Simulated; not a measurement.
**RuSe: single-point calculation (part 1 of 3)**

- system: RuSe (2 atoms in the cell)
- method: DFT LDA+U, spin-orbit coupling, plane waves, PAW, Ueff = 2 eV on Ru atom 1 d

The structure was built on a prototype by a generator; it need not be a known phase. It belongs to a series of runs on one base structure; here: spin-orbit coupling, direction held. Figures and captions count atoms from 1; the log counts them from 0 in places.

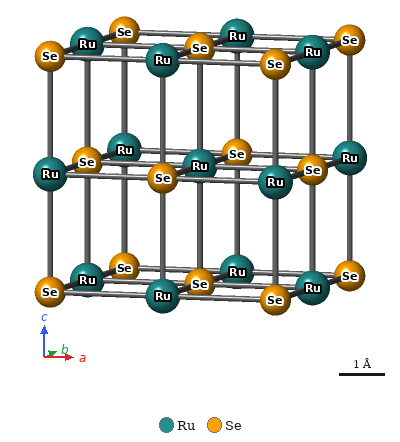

Fig. 1: The structure (ball-and-stick view of the cell 4 times as large as that of the calculation, set on its symmetry axes, seen slightly off an axis). An atom can appear more than once, as a periodic image. Near neighbours in the periodic cell (some may lie outside the picture): Ru has 6 Se at 2.68 Å; Se has 6 Ru at 2.68 Å.

The input:
```yaml
crystal:
  lattice:
    - [0.0, 2.67761641, 2.67761641]
    - [2.67761641, 0.0, 2.67761641]
    - [2.67761641, 2.67761641, 0.0]
  atoms:
    - { symbol: Ru, position: [0.5, 0.5, 0.5], spin: 4.0, spin_axis: [0.57735, 0.57735, 0.57735] }
    - { symbol: Se, position: [0.0, 0.0, 0.0] }
basis:
  ecutwfc: 420
  ecutrho_ratio: 4
kpoints:
  mp_grid: { grid: [6, 6, 6] }
hamiltonian:
  xc: lda
  hubbard:
    sites:
      - { site: 0, l: d, u_eff: 2.0, starting_ns: [{ occupation_matrix: s0 }] }
    occupation_matrices:
      s0:
        spinor_matrix:
          - [[0.76924, 0.0], [0.0, 0.0], [0.0, 0.0], [0.0, 0.0], [0.0, 0.0], [0.27424, -0.27424], [0.0, 0.0], [0.0, 0.0], [0.0, 0.0], [0.0, 0.0]]
          - [[0.0, 0.0], [0.76924, 0.0], [0.0, 0.0], [0.0, 0.0], [0.0, 0.0], [0.0, 0.0], [0.27424, -0.27424], [0.0, 0.0], [0.0, 0.0], [0.0, 0.0]]
          - [[0.0, 0.0], [0.0, 0.0], [0.76924, 0.0], [0.0, 0.0], [0.0, 0.0], [0.0, 0.0], [0.0, 0.0], [0.27424, -0.27424], [0.0, 0.0], [0.0, 0.0]]
          - [[0.0, 0.0], [0.0, 0.0], [0.0, 0.0], [0.76924, 0.0], [0.0, 0.0], [0.0, 0.0], [0.0, 0.0], [0.0, 0.0], [0.27424, -0.27424], [0.0, 0.0]]
          - [[0.0, 0.0], [0.0, 0.0], [0.0, 0.0], [0.0, 0.0], [0.97, 0.0], [0.0, 0.0], [0.0, 0.0], [0.0, 0.0], [0.0, 0.0], [0.0, 0.0]]
          - [[0.27424, 0.27424], [0.0, 0.0], [0.0, 0.0], [0.0, 0.0], [0.0, 0.0], [0.22076, 0.0], [0.0, 0.0], [0.0, 0.0], [0.0, 0.0], [0.0, 0.0]]
          - [[0.0, 0.0], [0.27424, 0.27424], [0.0, 0.0], [0.0, 0.0], [0.0, 0.0], [0.0, 0.0], [0.22076, 0.0], [0.0, 0.0], [0.0, 0.0], [0.0, 0.0]]
          - [[0.0, 0.0], [0.0, 0.0], [0.27424, 0.27424], [0.0, 0.0], [0.0, 0.0], [0.0, 0.0], [0.0, 0.0], [0.22076, 0.0], [0.0, 0.0], [0.0, 0.0]]
          - [[0.0, 0.0], [0.0, 0.0], [0.0, 0.0], [0.27424, 0.27424], [0.0, 0.0], [0.0, 0.0], [0.0, 0.0], [0.0, 0.0], [0.22076, 0.0], [0.0, 0.0]]
          - [[0.0, 0.0], [0.0, 0.0], [0.0, 0.0], [0.0, 0.0], [0.0, 0.0], [0.0, 0.0], [0.0, 0.0], [0.0, 0.0], [0.0, 0.0], [0.97, 0.0]]
    ns_hold: { iters: 8 }
scf:
  occupations: { method: gaussian, width: 0.05 }
  lower_state_search: "off"
  max_iter: 150
output:
  forces: true
  stress: true
  eigenvalues: true
  populations: true
  hubbard: { sites: [{ site: 0, l: d }] }
magnetization:
  noncollinear: true
  spin_orbit: true
  spin_locking: { lock_directions: true }
```

Launch command:
```bash
dft run input.yaml --threads 2 --pin off --max-ram 3072MiB --backend cpu --events-out ev --progress --plain --runs-dir out
```

Log:
```
Warning: crystal.symmetry: narrowed to the stabiliser of the occupation matrices — unitary ops 6 → 2, anti-unitary 6 → 2; lowered by the specified shell (site 0, l: d); largest admitted image defect 1.3e-15, smallest excluded 7.5e-1 — at a splitting's scale: the group the occupation matrices' own texture admits
Warning: output.stress: scf.convergence.dr2_threshold = 1e-7 eV (the SCF's general default) is looser than the 2e-10 eV advised for a printed stress (1e-10 eV for each atom of the cell: 2). What an SCF threshold leaves in a stress goes as its square root, and in the free energy as the threshold itself, and one threshold admits the most on a small cell: of the crystals measured, under no hybrid functional and no lock of the moments, on runs that ended without the residual-converged pass, on stresses that held no estimate of that error, the worst erred by over 100 MPa in a component at 1e-7 eV an atom and by under 5 at 1e-10. Set scf.convergence.dr2_threshold to 2e-10 eV or tighter. The threshold is an SCF's pass mark: one that does not reach it within its budget of iterations ends unconverged, or closes short of it on a stop that the run arms, and scf.convergence.dr2_threshold's page says what that costs each kind of run
Warning: output.stress: the lock of the moments that magnetization.spin_locking holds to the close lets an SCF meet its threshold on dr2 anywhere within the lock's freeze window, and the stress can move with the moments there: no threshold on dr2 bounds that. The window is the square root of the freeze energy over magnetization.spin_locking.lambda. Set magnetization.spin_locking.freeze_energy_tol to 1e-7 of magnetization.spin_locking.lambda or tighter (1e-7 eV at magnetization.spin_locking.lambda's default), and hold the SCF's own gates tight with it: the threshold on dr2 and, on a non-collinear run, whose gate on the magnetisation can be let go, scf.convergence.magnetization_residual_energy_tol, under 2e-7 eV over the cell's volume in cubic angstroms (a run under these bars is not thereby shown to hold its stress)
Ru: projections on atomic orbitals take those of the free atom [Ar 3d10] 4s2 4p6 4d7 5s1, of charge +0.00 (hamiltonian.pseudopotentials.projection_atoms); the dataset's partial waves leave at most 7.7e-8 of an orbital's norm unspanned inside its sphere
Se: projections on atomic orbitals take those of the free atom [Ar] 3d10 4s2 4p4, of charge +0.00 (hamiltonian.pseudopotentials.projection_atoms); the dataset's partial waves leave at most 1.8e-9 of an orbital's norm unspanned inside its sphere
Engine: dft, x86_64-unknown-linux-gnu
Pseudopotentials: kind: paw_fr
Pseudopotential: Ru, paw_fr, valence charge 16, recommended cutoff 420 eV (normal), Ru.paw#standard-fr
Pseudopotential: Se, paw_fr, valence charge 16, recommended cutoff 420 eV (normal), Se.paw#standard-fr
Functional definition: SPW92
  exchange = slater_x
  correlation = pw_c
Crystal: 2 atoms, lattice volume = 38.395 Å³
Basis set: ecut = 420 eV, 749 PW (Γ)
Bands: 40, of which v1, the nominal top of the filled ones, is band 32 counted from 1 (31 counted from 0)
Symmetry: 2 space group operations + 2 with time reversal
k-points: 68 of 216 (time reversal used)
Projection manifold: j_resolved (fully-relativistic pseudo-atomic orbitals)
Non-local potential: Ru, projectors of the file, l = 0: 3, l = 1: 4, l = 2: 4, l = 3: 2
Non-local potential: Se, projectors of the file, l = 0: 2, l = 1: 4, l = 2: 6, l = 3: 2
PAW form: soft (Blöchl's): semilocal exchange-correlation on the pseudo side does not see the compensation charge
PAW frozen core: Ru, regenerated for the run's functional, and the local potential with it (the file was generated under x = pbe(κ = 0.804, μ = 0.2195149727645171), c = pbe(β = 0.06672455060314922))
PAW frozen core: Se, regenerated for the run's functional, and the local potential with it (the file was generated under x = pbe(κ = 0.804, μ = 0.2195149727645171), c = pbe(β = 0.06672455060314922))
PAW one-centre angular grid: Ru, 590 points (default); XC on 64 Gauss nodes
PAW one-centre angular grid: Se, 590 points (default); XC on 64 Gauss nodes
Initial density: superposition of atomic densities (chi_scale 0.1, normalization cell)
Starting moments: Σ|m| = 4 μB on 1 of 2 sites
Initial wavefunctions: pseudopotential atomic-orbital guess
Functional: x = slater, c = lda
```

The run behind this (2 atoms in its input) took 24 s on 2 threads of AMD EPYC 9R45 (Zen 5), with a peak memory of 0.72 GiB. The host was shared, so the time is rough. The program was a development build.
